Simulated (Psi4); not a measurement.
**Run report: GeCl2, single-point calculation**

GeCl2, SMILES Cl[Ge]Cl, computed with CAM-B3LYP/aug-cc-pVDZ, RKS (Psi4 1.11).

The run did not end well. The geometry comes from this level: PBE0-D4/def2-TZVP.

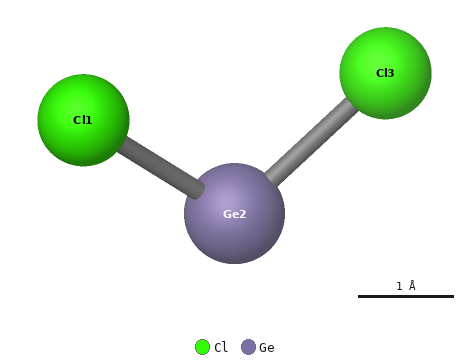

The structure (ball-and-stick view, seen at a tilt; atoms are numbered from 1 in the order of the input). Sticks mark near contacts. Bond lengths as drawn: Cl–Ge 2.18 Å.

**Input (job.inp)**
```
memory 2200 mb

molecule {
  Cl
  Ge 1 2.181625
  Cl 2 2.18156 1 99.98869
  symmetry c1
  no_reorient
  no_com
}

set basis aug-cc-pVDZ
set reference rks
set puream true
set e_convergence 1e-09
set d_convergence 1e-08
set scf_type pk
set dft_radial_points 99
set dft_spherical_points 590

e, wfn = energy('cam-b3lyp', return_wfn=True)
print_variables()
```

Launched with:
```bash
psi4 job.inp job.out -n 1
```

**Log**
```
Psi4 1.11 release

   => Loading Basis Set <=

    Name: AUG-CC-PVDZ
    Role: ORBITAL
    Keyword: BASIS

         ---------------------------------------------------------
                                   SCF
                              RKS Reference
                        1 Threads,   2098 MiB Core
         ---------------------------------------------------------

  ==> Geometry <==

    Molecular point group: c1
    Full point group: Cs

    Geometry (in Angstrom), charge = 0, multiplicity = 1:

       Center              X                  Y                   Z               Mass
    ------------   -----------------  -----------------  -----------------  -----------------
         CL          -0.522249974772     1.743301593874     0.000000000000    34.968852682000
         GE          -0.522249974772    -0.438323406126     0.000000000000    73.921177761000
         CL           1.626241963638    -0.816723226671     0.000000000000    34.968852682000

  Running in c1 symmetry.

  Rotational constants: A =      0.23849  B =      0.08632  C =      0.06338 [cm^-1]
  Rotational constants: A =   7149.72295  B =   2587.75148  C =   1900.05183 [MHz]
  Nuclear repulsion =  309.669421172529837

  Charge       = 0
  Multiplicity = 1
  Electrons    = 66
  Nalpha       = 33
  Nbeta        = 33

  ==> Algorithm <==

  SCF Algorithm Type is PK.
  DIIS enabled.
  MOM disabled.
  Fractional occupation disabled.
  Guess Type is SAD.
  Energy threshold   = 1.00e-09
  Density threshold  = 1.00e-08
  Integral threshold = 1.00e-12

  ==> Primary Basis <==

  Basis Set: AUG-CC-PVDZ
    Blend: AUG-CC-PVDZ
    Number of shells: 36
    Number of basis functions: 90
    Number of Cartesian functions: 97
    Spherical Harmonics?: true
    Max angular momentum: 2

  ==> DFT Potential <==

   => LibXC <=

    Version 7.1.2

   => Composite Functional: CAM-B3LYP <=

    CAM-B3LYP Hyb-GGA Exchange-Correlation Functional

    Deriv               =              1
    GGA                 =           TRUE
    Meta                =          FALSE

    Exchange Hybrid     =           TRUE
    MP2 Hybrid          =          FALSE

   => Exchange Functionals <=

    0.3500         Becke 88 [omega = 0.3300]
    0.4600   Short-range recipe for B88 functional - erf [omega = 0.3300]

   => Exact (HF) Exchange <=

    0.4600            HF,LR [omega = 0.3300]
    0.1900               HF

   => Correlation Functionals <=

    0.1900   Vosko, Wilk & Nusair (VWN5)
    0.8100   Lee, Yang & Parr

   => LibXC Density Thresholds  <==

    XC_HYB_GGA_XC_CAM_B3LYP:  1.00E-14

   => Molecular Quadrature <=

    Radial Scheme          =       TREUTLER
    Pruning Scheme         =           NONE
    Nuclear Scheme         =       TREUTLER

    Blocking Scheme        =         OCTREE
    BS radius alpha        =              1
    Pruning alpha          =              1
    Radial Points          =             99
    Spherical Points       =            590
    Total Points           =         171206
    Total Blocks           =           1437
    Max Points             =            256
    Max Functions          =             90
    Weights Tolerance      =       1.00E-15

  ==> Integral Setup <==

  Using in-core PK algorithm.
   Calculation information:
      Number of atoms:                   3
      Number of AO shells:              36
      Number of primitives:            199
      Number of atomic orbitals:        97
      Number of basis functions:        90

      Integral cutoff                 1.00e-12
      Number of threads:                 1

  Performing in-core PK
  Using 25159680 doubles for integral storage.
  We computed 219988 shell quartets total.
  Whereas there are 222111 unique shell quartets.

  Computing range-separated integrals for PK
```

**Outcome**

```json
{"quantity": "outcome", "value": "stopped at the time limit"}
{"quantity": "hardware", "value": "1 thread of Intel Xeon @ 2.50GHz (Skylake/Cascade Lake), 189 GiB of memory available, shared host"}
{"quantity": "wall time", "value": "3.9 min"}
{"quantity": "peak memory", "value": "0.58 GiB"}
```

**What went wrong**

The run was cut off by its time limit, so the output is incomplete.
